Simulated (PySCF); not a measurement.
**C$_{2}$H$_{4}$AlCl: single-point calculation**

System: C$_{2}$H$_{4}$AlCl.
Method: PBE0/def2-TZVPP, RKS, dispersion D4 (PySCF 2.14.0).

The geometry was optimised with PBE0-D4/def2-TZVP.

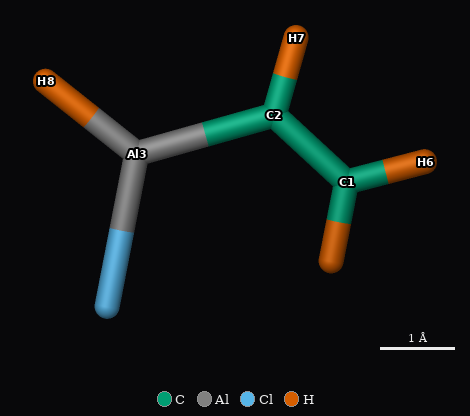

*The structure as given in the input (stick view, seen on its broad side; atoms are numbered from 1 in the order of the input). Sticks mark near contacts.*

The input (run.py):
```python
from pyscf import gto, dft

mol = gto.M(
    atom='''
C     -0.655009     2.506892    -0.582584
C      0.892525     0.951367     0.663721
Al     0.539662    -2.669947     0.436667
Cl    -2.397603    -4.034892    -1.869209
H     -2.172905     1.797721    -1.772421
H     -0.487317     4.554091    -0.479582
H      2.364539     1.818625     1.815275
H      2.252140    -4.676027     1.821367
''',
    basis='def2-tzvpp',
    max_memory=1860,
    unit='bohr',
    verbose=3,
)

calc0 = dft.RKS(mol)
calc0.xc = 'pbe0'
calc0.conv_tol = 1e-10
calc0.grids.level = 5
calc0.disp = 'd4'
calc0.kernel()
if not calc0.converged:
    calc0 = calc0.newton().run(calc0.mo_coeff, calc0.mo_occ)

e_final = calc0.e_tot
print('E(%s) = %.9f' % ('PBE0', e_final))
```

Machine: 1 thread of Arm Neoverse V2, 24 GiB of memory available, shared host.

Run as:
```bash
OMP_NUM_THREADS=1 python run.py
```

Output:
```
converged SCF energy = -780.978225689666
E(PBE0) = -780.978225690
```

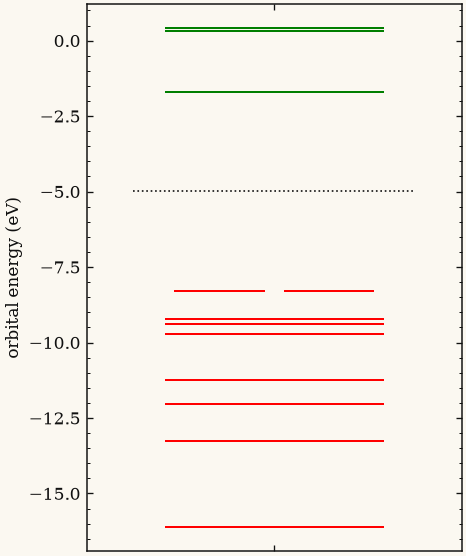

*Orbital energies near the frontier; the dotted line parts filled from empty levels, and levels within 0.02 eV of each other stand side by side.*

Highest filled −8.29 eV, lowest empty −1.69 eV, 6.60 eV apart.

Results in brief:

```json
{"quantity": "outcome", "value": "converged"}
{"quantity": "total energy", "value": "−780.978226 hartree"}
{"quantity": "dispersion energy", "value": "−0.005103 hartree"}
{"quantity": "basis functions", "value": "202"}
{"quantity": "HOMO", "value": "−8.29 eV"}
{"quantity": "LUMO", "value": "−1.69 eV"}
{"quantity": "dipole moment", "value": "1.83 D"}
{"quantity": "wall time", "value": "92 s"}
{"quantity": "peak memory", "value": "0.69 GiB"}
```
